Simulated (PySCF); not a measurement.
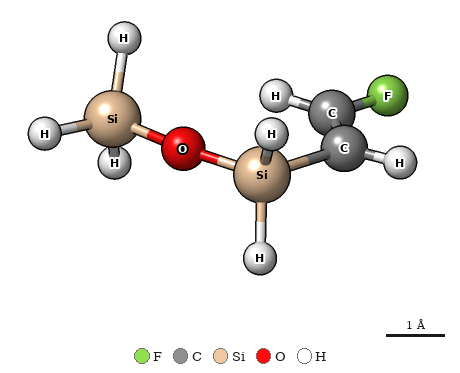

Starting structure of C2H7FOSi2. The picture is a ball-and-stick view, seen from a free direction.

The start comes from GFN2-xTB. Its atoms were then displaced at random by about 0.01 Å.

All numbers below come from PySCF 2.14.0, density-fitted response routines, PBE0-D3(BJ)/def2-SVP geometry optimisation, gas phase.

```xyz
13

F    -2.8581    1.6345    0.0778
C    -1.7642    0.9079    0.0162
C    -1.8001   -0.3984   -0.1449
Si   -0.1914   -1.4464   -0.2179
O     1.0729   -0.5121   -0.0507
Si    2.1541    0.6803    0.2062
H    -0.8619    1.5194    0.1171
H    -2.7276   -0.8734   -0.2282
H    -0.0988   -2.0684   -1.5111
H    -0.1995   -2.4032    0.9060
H     3.4546    0.0250    0.1405
H     1.9696    1.6687   -0.8415
H     1.8563    1.2493    1.5201
```

**Predict the outcome.**

The largest move after the best rigid fit is that of H12, 0.87 Å. Largest moves by element: H 0.87 Å, O 0.65 Å, F 0.46 Å, C 0.32 Å, Si 0.24 Å. Near-neighbour distances that change, for instance: Si4–O5 1.581 → 1.662 Å, C3–Si4 1.921 → 1.854 Å, Si4–H9 1.438 → 1.493 Å, C3–H8 1.045 → 1.096 Å. Bond angles that change, for instance: Si4–O5–Si6 168.4° → 145.3°, O5–Si6–H11 104.8° → 110.6°, H9–Si4–H10 113.9° → 108.1°. The energy falls by 34.8 kJ/mol in 19 geometry steps.

Step by step:

| step | E − E(0), kJ/mol |
| --- | --- |
| 0 | 0.00 |
| 1 | -29.99 |
| 2 | -31.17 |
| 3 | -30.44 |
| 4 | -31.54 |
| 5 | -31.84 |
| 6 | -31.87 |
| 7 | -31.89 |
| 8 | -31.98 |
| 9 | -32.07 |
| 10 | -32.25 |
| 11 | -32.92 |
| 12 | -33.02 |
| 13 | -33.11 |
| 14 | -33.19 |
| 15 | -33.47 |
| 16 | -34.17 |
| 17 | -34.49 |
| 18 | -34.75 |
| 19 | -34.76 |

Final geometry:

```xyz
13

F    -3.2609    1.4204    0.1160
C    -2.0725    0.8482   -0.0312
C    -1.8975   -0.4713   -0.0655
Si   -0.2114   -1.2111   -0.2813
O     0.8827    0.0384   -0.3477
Si    2.3313    0.6143    0.2184
H    -1.2668    1.5850   -0.1195
H    -2.7873   -1.1047    0.0303
H    -0.1354   -2.0004   -1.5460
H     0.1179   -2.1233    0.8578
H     3.3260   -0.4940    0.3413
H     2.8369    1.6352   -0.7417
H     2.1428    1.2463    1.5587
```

The end point in the same view:

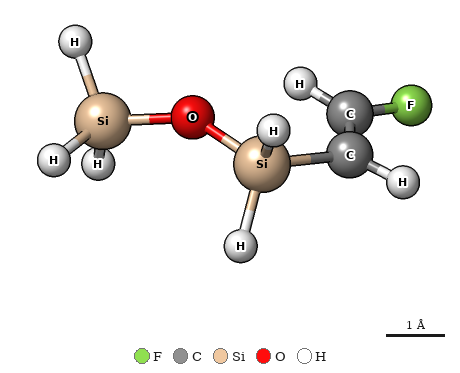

The PBE0-D3(BJ)/def2-SVP geometry optimisation behind this (13 atoms in its input) took 1.9 min of wall time on one thread of Arm Neoverse V2, with a peak memory of 0.52 GiB. The host was shared with other jobs.
